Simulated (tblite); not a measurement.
**Geometry relaxation, with input and output: C5H9NO2 (part 2 of 4)**

C5H9NO2, SMILES O=[N+]([O-])C1CCCC1; GFN2-xTB geometry optimisation, gas phase (tblite 0.8.0). 

Geometry of the input (Å):
```
O  2.1345  1.5737  -0.7894
N  2.0174  0.4822  -0.1742
O  3.1104  -0.4092  -0.1093
C  0.7819  0.1735  0.4724
C  0.2806  -1.1250  -0.1460
C  -1.1082  -0.7511  -0.7077
C  -1.5130  0.2185  0.3919
C  -0.3070  1.1679  0.3101
H  0.9102  -0.0331  1.5702
H  0.0771  -1.8939  0.6299
H  0.9314  -1.5031  -0.9559
H  -0.9545  -0.1723  -1.6510
H  -1.7540  -1.6113  -0.8189
H  -2.4666  0.6935  0.2362
H  -1.4131  -0.3164  1.3572
H  -0.3451  1.9445  1.0998
H  -0.3889  1.5736  -0.7252
```

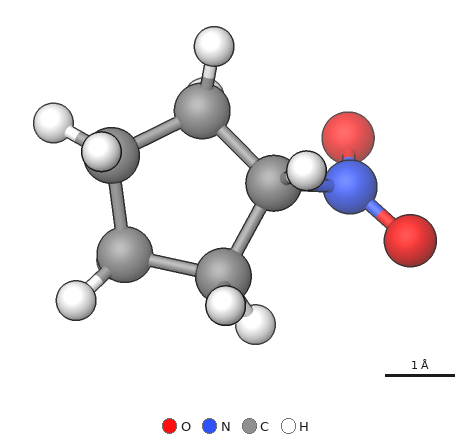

The geometry at step 38 of the log (ball-and-stick view, seen at a tilt).

Trajectory as extended XYZ, continued:
```
17
Properties=species:S:1:pos:R:3:forces:R:3 step=23 energy=-714.90674
O     2.0709    1.6162   -0.7848   -0.0250  -0.0220   0.0060
N     2.0726    0.5572   -0.2080   -0.0200  -0.0180  -0.0770
O     3.0208   -0.1887   -0.1330   -0.0230  -0.0270   0.0040
C     0.8341    0.1041    0.4740    0.0330   0.0200   0.0100
C     0.2823   -1.1859   -0.1801    0.0270   0.0180   0.0370
C    -1.1335   -0.8299   -0.6434    0.0210  -0.0150  -0.0120
C    -1.5580    0.2895    0.3037   -0.0380  -0.0170  -0.0370
C    -0.2912    1.1328    0.4095   -0.0420  -0.0060  -0.0070
H     1.1457   -0.1025    1.5002    0.0060  -0.0110   0.0420
H     0.2492   -1.9837    0.5604    0.0030  -0.0130   0.0090
H     0.9134   -1.5285   -1.0002    0.0070   0.0480   0.0190
H    -1.1129   -0.4552   -1.6672    0.0020   0.0110  -0.0010
H    -1.7996   -1.6899   -0.6082    0.0020   0.0100   0.0060
H    -2.4018    0.8595   -0.0781   -0.0180   0.0150   0.0000
H    -1.8310   -0.1193    1.2785    0.0360   0.0040  -0.0220
H    -0.2949    1.8074    1.2638    0.0150  -0.0240   0.0080
H    -0.1731    1.7290   -0.4970    0.0160   0.0260   0.0150
17
Properties=species:S:1:pos:R:3:forces:R:3 step=25 energy=-714.90782
O     2.0633    1.6161   -0.7868    0.0170  -0.0340  -0.0270
N     2.0700    0.5557   -0.2127   -0.0360   0.0120   0.0110
O     3.0194   -0.1882   -0.1367   -0.0170  -0.0130  -0.0310
C     0.8350    0.1034    0.4751   -0.0130   0.0010   0.0260
C     0.2837   -1.1854   -0.1784    0.0090  -0.0020   0.0180
C    -1.1332   -0.8313   -0.6418    0.0240  -0.0210  -0.0190
C    -1.5600    0.2926    0.2987    0.0050  -0.0210  -0.0250
C    -0.2917    1.1317    0.4129    0.0020   0.0090  -0.0060
H     1.1466   -0.1055    1.5012    0.0210   0.0070   0.0250
H     0.2542   -1.9867    0.5586   -0.0080  -0.0020   0.0170
H     0.9159   -1.5249   -0.9988    0.0020   0.0410   0.0020
H    -1.1151   -0.4628   -1.6674    0.0100   0.0130  -0.0160
H    -1.7976   -1.6920   -0.6006   -0.0100   0.0050   0.0020
H    -2.3991    0.8665   -0.0881   -0.0140  -0.0030   0.0020
H    -1.8360   -0.1138    1.2723    0.0020  -0.0050   0.0100
H    -0.2937    1.8020    1.2699   -0.0040  -0.0190   0.0320
H    -0.1686    1.7347   -0.4873    0.0130   0.0310  -0.0220
17
Properties=species:S:1:pos:R:3:forces:R:3 step=27 energy=-714.90871
O     2.0593    1.6122   -0.7906    0.0140  -0.0180  -0.0420
N     2.0659    0.5528   -0.2152    0.0100   0.0180   0.0470
O     3.0150   -0.1920   -0.1412   -0.0250  -0.0140  -0.0330
C     0.8338    0.1042    0.4782   -0.0250  -0.0050   0.0210
C     0.2852   -1.1847   -0.1754   -0.0180  -0.0100  -0.0070
C    -1.1306   -0.8323   -0.6434   -0.0090   0.0100  -0.0030
C    -1.5605    0.2923    0.2948    0.0260   0.0160   0.0180
C    -0.2930    1.1328    0.4133    0.0290   0.0110   0.0030
H     1.1452   -0.1052    1.5049    0.0240   0.0260   0.0000
H     0.2555   -1.9883    0.5592   -0.0070   0.0070   0.0140
H     0.9195   -1.5191   -0.9957    0.0090   0.0170  -0.0050
H    -1.1133   -0.4630   -1.6688    0.0220  -0.0060  -0.0180
H    -1.7958   -1.6920   -0.5994   -0.0080  -0.0030  -0.0120
H    -2.3999    0.8686   -0.0889   -0.0040  -0.0300  -0.0060
H    -1.8326   -0.1138    1.2695   -0.0220  -0.0120   0.0110
H    -0.2936    1.7996    1.2736   -0.0260  -0.0190   0.0160
H    -0.1668    1.7398   -0.4847    0.0090   0.0110  -0.0040
17
Properties=species:S:1:pos:R:3:forces:R:3 step=29 energy=-714.90945
O     2.0577    1.6070   -0.7962   -0.0050  -0.0020  -0.0180
N     2.0625    0.5509   -0.2148    0.0290  -0.0010  -0.0100
O     3.0089   -0.1979   -0.1461   -0.0080  -0.0210  -0.0050
C     0.8314    0.1053    0.4819    0.0140   0.0090  -0.0030
C     0.2853   -1.1844   -0.1730   -0.0100   0.0070  -0.0090
C    -1.1288   -0.8319   -0.6456   -0.0190   0.0230   0.0090
C    -1.5594    0.2922    0.2934    0.0040   0.0170   0.0280
C    -0.2932    1.1349    0.4129    0.0050   0.0030   0.0160
H     1.1450   -0.1021    1.5084    0.0110   0.0250  -0.0030
H     0.2553   -1.9889    0.5610   -0.0080   0.0130   0.0010
H     0.9235   -1.5132   -0.9924    0.0040  -0.0070  -0.0020
H    -1.1094   -0.4612   -1.6709    0.0240  -0.0170  -0.0030
H    -1.7948   -1.6913   -0.6021   -0.0030   0.0050  -0.0200
H    -2.4023    0.8667   -0.0864    0.0100  -0.0330  -0.0120
H    -1.8281   -0.1164    1.2686   -0.0220  -0.0050   0.0000
H    -0.2954    1.7982    1.2759   -0.0320  -0.0030   0.0070
H    -0.1654    1.7441   -0.4843    0.0070  -0.0120   0.0230
17
Properties=species:S:1:pos:R:3:forces:R:3 step=32 energy=-714.91025
O     2.0547    1.6030   -0.8045    0.0130  -0.0110   0.0040
N     2.0615    0.5501   -0.2173   -0.0180  -0.0210  -0.0420
O     3.0043   -0.2033   -0.1528    0.0220   0.0010   0.0000
C     0.8320    0.1066    0.4850    0.0100   0.0080  -0.0120
C     0.2851   -1.1831   -0.1715    0.0180   0.0150   0.0110
C    -1.1290   -0.8307   -0.6452    0.0280  -0.0150  -0.0020
C    -1.5589    0.2945    0.2928   -0.0160  -0.0290  -0.0180
C    -0.2924    1.1358    0.4170   -0.0250  -0.0060   0.0220
H     1.1500   -0.0978    1.5108    0.0030   0.0070  -0.0080
H     0.2560   -1.9882    0.5620   -0.0070   0.0150  -0.0060
H     0.9262   -1.5079   -0.9910   -0.0160  -0.0190   0.0110
H    -1.1049   -0.4667   -1.6731    0.0040   0.0100   0.0170
H    -1.7950   -1.6907   -0.6020    0.0040   0.0180  -0.0090
H    -2.4013    0.8642   -0.0932    0.0020   0.0080  -0.0040
H    -1.8341   -0.1153    1.2660   -0.0060   0.0040  -0.0030
H    -0.3011    1.7929    1.2838   -0.0130   0.0220   0.0180
H    -0.1602    1.7489   -0.4767   -0.0060  -0.0080   0.0210
17
Properties=species:S:1:pos:R:3:forces:R:3 step=34 energy=-714.91076
O     2.0526    1.5998   -0.8108    0.0200  -0.0080  -0.0130
N     2.0603    0.5477   -0.2225   -0.0110  -0.0030   0.0030
O     3.0026   -0.2066   -0.1584    0.0080   0.0130  -0.0120
C     0.8334    0.1080    0.4866   -0.0160  -0.0060   0.0000
C     0.2864   -1.1811   -0.1698    0.0080  -0.0080   0.0100
C    -1.1273   -0.8309   -0.6446    0.0240  -0.0140  -0.0080
C    -1.5597    0.2947    0.2909   -0.0030  -0.0150  -0.0180
C    -0.2933    1.1358    0.4226   -0.0080  -0.0060   0.0090
H     1.1543   -0.0946    1.5118    0.0110  -0.0030  -0.0140
H     0.2565   -1.9868    0.5621    0.0000   0.0010   0.0150
H     0.9270   -1.5056   -0.9895   -0.0090  -0.0220   0.0100
H    -1.1015   -0.4714   -1.6736   -0.0020   0.0320   0.0080
H    -1.7947   -1.6895   -0.6012    0.0090   0.0010  -0.0020
H    -2.3994    0.8639   -0.1009   -0.0050   0.0230  -0.0010
H    -1.8409   -0.1131    1.2631   -0.0040  -0.0020  -0.0060
H    -0.3067    1.7897    1.2922   -0.0010   0.0090   0.0080
H    -0.1564    1.7521   -0.4679   -0.0220   0.0070   0.0120
17
Properties=species:S:1:pos:R:3:forces:R:3 step=36 energy=-714.91108
O     2.0530    1.5972   -0.8148   -0.0020   0.0050  -0.0190
N     2.0593    0.5458   -0.2254    0.0140   0.0150   0.0130
O     3.0016   -0.2085   -0.1616   -0.0090   0.0020  -0.0060
C     0.8331    0.1089    0.4872   -0.0010  -0.0040   0.0010
C     0.2874   -1.1805   -0.1682   -0.0090  -0.0180   0.0020
C    -1.1250   -0.8314   -0.6451   -0.0110   0.0110  -0.0030
C    -1.5603    0.2937    0.2895    0.0020   0.0150   0.0070
C    -0.2948    1.1359    0.4255    0.0070  -0.0010  -0.0050
H     1.1565   -0.0924    1.5116    0.0130  -0.0090  -0.0040
H     0.2563   -1.9858    0.5634    0.0020  -0.0080   0.0290
H     0.9273   -1.5064   -0.9875    0.0060  -0.0230   0.0050
H    -1.0991   -0.4702   -1.6733    0.0060   0.0290  -0.0040
H    -1.7938   -1.6885   -0.6027    0.0110  -0.0150  -0.0050
H    -2.3993    0.8641   -0.1028    0.0020   0.0110  -0.0030
H    -1.8429   -0.1134    1.2616   -0.0080  -0.0100  -0.0090
H    -0.3099    1.7897    1.2960    0.0000  -0.0150  -0.0040
H    -0.1565    1.7538   -0.4634   -0.0240   0.0140   0.0040
17
Properties=species:S:1:pos:R:3:forces:R:3 step=38 energy=-714.91154
O     2.0542    1.5936   -0.8221   -0.0340   0.0150  -0.0040
N     2.0585    0.5447   -0.2285    0.0170   0.0150  -0.0130
O     2.9996   -0.2114   -0.1663   -0.0110  -0.0090   0.0110
C     0.8328    0.1098    0.4879    0.0300   0.0050  -0.0080
C     0.2882   -1.1812   -0.1654   -0.0160  -0.0050  -0.0010
C    -1.1223   -0.8310   -0.6464   -0.0330   0.0270   0.0040
C    -1.5612    0.2929    0.2881    0.0010   0.0250   0.0240
C    -0.2964    1.1359    0.4292    0.0120   0.0040  -0.0150
H     1.1612   -0.0898    1.5107    0.0060  -0.0130   0.0090
H     0.2557   -1.9847    0.5683   -0.0060  -0.0020   0.0240
H     0.9281   -1.5101   -0.9836    0.0120  -0.0180   0.0120
H    -1.0948   -0.4648   -1.6729    0.0150   0.0070  -0.0060
H    -1.7913   -1.6880   -0.6065    0.0090  -0.0140  -0.0150
H    -2.3994    0.8650   -0.1048    0.0140  -0.0060  -0.0030
H    -1.8459   -0.1153    1.2590   -0.0120  -0.0120  -0.0040
H    -0.3144    1.7890    1.3005    0.0070  -0.0350  -0.0020
H    -0.1594    1.7573   -0.4572   -0.0110   0.0150  -0.0110
17
Properties=species:S:1:pos:R:3:forces:R:3 step=41 energy=-714.91237
O     2.0506    1.5886   -0.8378   -0.0270   0.0000   0.0140
N     2.0576    0.5438   -0.2370   -0.0270  -0.0120  -0.0150
O     2.9956   -0.2163   -0.1761    0.0100   0.0250   0.0000
C     0.8356    0.1118    0.4887   -0.0040  -0.0020  -0.0100
C     0.2883   -1.1822   -0.1598    0.0010   0.0170   0.0080
C    -1.1199   -0.8282   -0.6476    0.0170  -0.0090   0.0010
C    -1.5625    0.2942    0.2865    0.0040  -0.0160  -0.0030
C    -0.2975    1.1357    0.4359    0.0030  -0.0010  -0.0070
H     1.1715   -0.0871    1.5099   -0.0040  -0.0020  -0.0120
H     0.2538   -1.9819    0.5798   -0.0260   0.0280  -0.0060
H     0.9303   -1.5183   -0.9745   -0.0050  -0.0060   0.0300
H    -1.0850   -0.4570   -1.6726    0.0120  -0.0180   0.0060
H    -1.7856   -1.6885   -0.6130   -0.0050   0.0150  -0.0270
H    -2.3961    0.8679   -0.1135    0.0070  -0.0010   0.0070
H    -1.8567   -0.1180    1.2526   -0.0040   0.0040   0.0120
H    -0.3223    1.7805    1.3125    0.0300  -0.0230   0.0150
H    -0.1648    1.7672   -0.4440    0.0180   0.0020  -0.0140
17
Properties=species:S:1:pos:R:3:forces:R:3 step=43 energy=-714.91308
O     2.0436    1.5851   -0.8487   -0.0010  -0.0050  -0.0050
N     2.0548    0.5419   -0.2453   -0.0250  -0.0020   0.0240
O     2.9930   -0.2181   -0.1837    0.0130   0.0480  -0.0250
C     0.8380    0.1134    0.4883   -0.0460  -0.0150   0.0050
C     0.2880   -1.1815   -0.1547    0.0090  -0.0060   0.0070
C    -1.1173   -0.8259   -0.6485    0.0370  -0.0280  -0.0130
C    -1.5628    0.2944    0.2859    0.0060  -0.0260  -0.0230
C    -0.2975    1.1358    0.4397   -0.0070  -0.0110   0.0130
H     1.1782   -0.0857    1.5086   -0.0030   0.0130  -0.0280
H     0.2490   -1.9768    0.5889   -0.0350   0.0200   0.0070
H     0.9323   -1.5254   -0.9639   -0.0040  -0.0060   0.0140
H    -1.0753   -0.4525   -1.6722    0.0070  -0.0120  -0.0030
H    -1.7811   -1.6878   -0.6214   -0.0170   0.0210  -0.0190
H    -2.3924    0.8697   -0.1191   -0.0110   0.0060   0.0110
H    -1.8646   -0.1203    1.2488    0.0130   0.0190   0.0090
H    -0.3250    1.7705    1.3231    0.0370   0.0050   0.0110
H    -0.1678    1.7752   -0.4358    0.0270  -0.0200   0.0160
17
Properties=species:S:1:pos:R:3:forces:R:3 step=45 energy=-714.91427
O     2.0318    1.5779   -0.8682   -0.0040   0.0150  -0.0280
N     2.0482    0.5387   -0.2586    0.0130   0.0360   0.0310
O     2.9888   -0.2186   -0.1979    0.0020   0.0390  -0.0280
C     0.8388    0.1154    0.4874   -0.0260  -0.0180   0.0150
C     0.2876   -1.1810   -0.1449   -0.0020  -0.0470  -0.0030
C    -1.1101   -0.8233   -0.6519    0.0000  -0.0090  -0.0270
C    -1.5633    0.2923    0.2839   -0.0010   0.0010  -0.0180
C    -0.2991    1.1354    0.4468   -0.0090  -0.0190   0.0310
H     1.1901   -0.0809    1.5039   -0.0020   0.0190  -0.0030
H     0.2367   -1.9660    0.6070   -0.0400  -0.0180   0.0420
H     0.9361   -1.5399   -0.9427    0.0150  -0.0140  -0.0180
H    -1.0564   -0.4423   -1.6716    0.0120  -0.0010  -0.0310
H    -1.7747   -1.6843   -0.6413   -0.0280   0.0080  -0.0010
H    -2.3884    0.8715   -0.1244   -0.0230  -0.0040   0.0040
H    -1.8749   -0.1249    1.2434    0.0380   0.0250  -0.0100
H    -0.3265    1.7551    1.3408    0.0240   0.0310  -0.0070
H    -0.1717    1.7868   -0.4215    0.0310  -0.0440   0.0530
17
Properties=species:S:1:pos:R:3:forces:R:3 step=47 energy=-714.91670
O     2.0059    1.5642   -0.9133   -0.0510   0.0440  -0.0190
N     2.0346    0.5360   -0.2860    0.0380   0.0700  -0.0340
O     2.9801   -0.2155   -0.2310   -0.0090   0.0100   0.0020
C     0.8395    0.1179    0.4865    0.0690  -0.0110   0.0140
C     0.2863   -1.1845   -0.1239   -0.0260  -0.0690  -0.0080
C    -1.0949   -0.8186   -0.6617   -0.0640   0.0340  -0.0300
C    -1.5653    0.2884    0.2772   -0.0030   0.0520   0.0020
C    -0.3033    1.1318    0.4664    0.0150  -0.0130   0.0340
H     1.2177   -0.0686    1.4932    0.0030   0.0020   0.0630
H     0.2070   -1.9446    0.6499   -0.0390  -0.0550   0.0430
H     0.9454   -1.5729   -0.8985    0.0170  -0.0290  -0.0190
H    -1.0147   -0.4219   -1.6732    0.0230   0.0040  -0.0500
H    -1.7637   -1.6758   -0.6837   -0.0290  -0.0020   0.0240
H    -2.3821    0.8755   -0.1377   -0.0190  -0.0280  -0.0130
H    -1.8957   -0.1317    1.2299    0.0610   0.0030  -0.0380
H    -0.3281    1.7244    1.3792   -0.0200   0.0410  -0.0310
H    -0.1758    1.8080   -0.3833    0.0340  -0.0530   0.0610
17
Properties=species:S:1:pos:R:3:forces:R:3 step=50 energy=-714.92333
O     1.9255    1.5447   -1.0120   -0.0790   0.0170   0.0380
N     2.0032    0.5411   -0.3499   -0.0380  -0.0170  -0.0420
O     2.9646   -0.1910   -0.3116    0.0000   0.0310   0.0040
C     0.8490    0.1153    0.4882    0.0560   0.0060   0.0180
C     0.2808   -1.2006   -0.0793   -0.0230   0.0590   0.0240
C    -1.0679   -0.8094   -0.6821    0.0090   0.0340   0.0120
C    -1.5674    0.2919    0.2533    0.0460   0.0320   0.0000
C    -0.3044    1.1170    0.5193    0.0500   0.0210  -0.0250
H     1.2765   -0.0494    1.4774    0.0740  -0.0430   0.0660
H     0.1380   -1.9053    0.7394   -0.0040  -0.0560  -0.0530
H     0.9651   -1.6424   -0.8042   -0.0700  -0.0640   0.0430
H    -0.9267   -0.4027   -1.6837    0.0090   0.0310  -0.0160
H    -1.7454   -1.6572   -0.7542   -0.0310   0.0070   0.0530
H    -2.3614    0.8914   -0.1900    0.0380  -0.0250  -0.0020
H    -1.9438   -0.1302    1.1873    0.0380  -0.0670  -0.0560
H    -0.3273    1.6496    1.4687   -0.1150   0.0180  -0.0240
H    -0.1653    1.8493   -0.2765    0.0400   0.0150  -0.0400
17
Properties=species:S:1:pos:R:3:forces:R:3 step=52 energy=-714.92796
O     1.8811    1.5439   -1.0372   -0.0140   0.0040  -0.0050
N     1.9889    0.5465   -0.3712   -0.0550  -0.1100   0.1180
O     2.9599   -0.1731   -0.3413    0.0310   0.0640  -0.0570
C     0.8584    0.1110    0.4946   -0.1250   0.0010   0.0530
C     0.2773   -1.2054   -0.0661    0.0320   0.0930   0.0320
C    -1.0613   -0.8050   -0.6871    0.0880  -0.0240   0.0080
C    -1.5608    0.3021    0.2412    0.0590  -0.0870  -0.0580
C    -0.2963    1.1122    0.5373   -0.0130  -0.0090  -0.0260
H     1.2923   -0.0527    1.4838    0.1140  -0.0280  -0.0590
H     0.1165   -1.9031    0.7554    0.0010  -0.0230  -0.0260
H     0.9661   -1.6636   -0.7757   -0.0650  -0.0570   0.0140
H    -0.9031   -0.4104   -1.6920   -0.0200   0.0360   0.0220
H    -1.7440   -1.6507   -0.7553   -0.0140   0.0490   0.0240
H    -2.3461    0.8992   -0.2165    0.0270   0.0540   0.0050
H    -1.9524   -0.1257    1.1629   -0.0200  -0.0760   0.0310
H    -0.3343    1.6265    1.4939   -0.0860   0.0230   0.0560
H    -0.1492    1.8605   -0.2367    0.0610   0.0920  -0.1350
```

Time and hardware: the GFN2-xTB geometry optimisation behind this (17 atoms in its input) took 0.47 s on one thread of Arm Neoverse V2, with a peak memory of 0.18 GiB. The host was shared with other jobs.
